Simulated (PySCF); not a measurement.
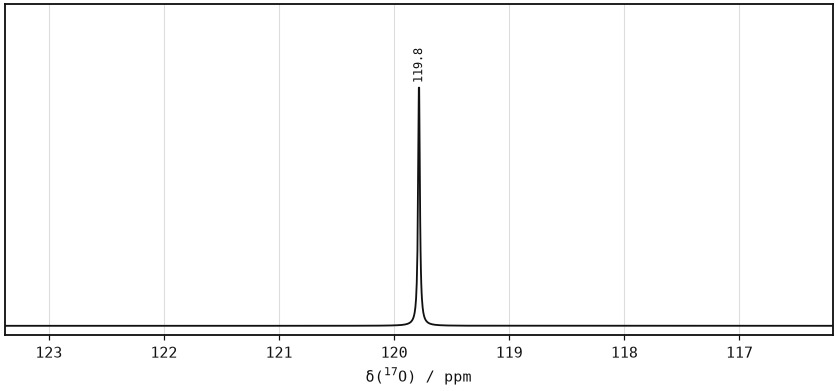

GIAO shifts, WP04/pcSseg-2 (IEF-PCM chloroform) in PySCF, at a PBE0-D3(BJ)/def2-TZVP geometry (no frequency check), against H₂O for ¹⁷O computed at the same level (¹⁷O: a single water molecule, while the usual scale starts at liquid water and gives values some tens of ppm lower). fully decoupled, line heights follow the number of nuclei, widths are arbitrary (no quadrupolar broadening); values of one conformer, averaged over methyl-type rotors and exact or near symmetry.

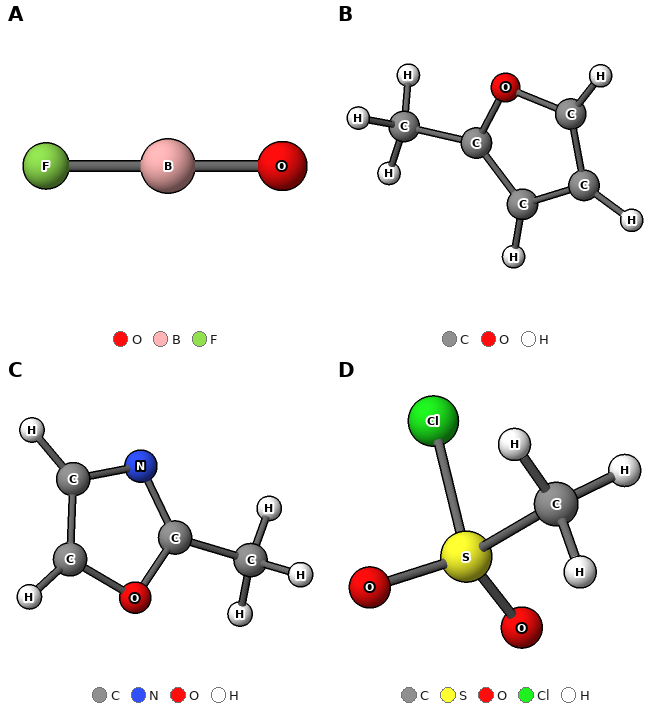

Which molecule was computed? The candidates are drawn in the second picture.

Answer. Structure A, BOF (fluorine oxoborane), SMILES O=BF. Its ¹⁷O signals: 119.8 (1 O) ppm.

Time and hardware: 4 timed runs behind this (WP04/pcSseg-2 NMR shielding; inputs of 3 to 12 atoms) needed 2 to 34 s of wall time each, on one thread of Arm Neoverse V1. The hosts were shared with other jobs, which can slow a run.
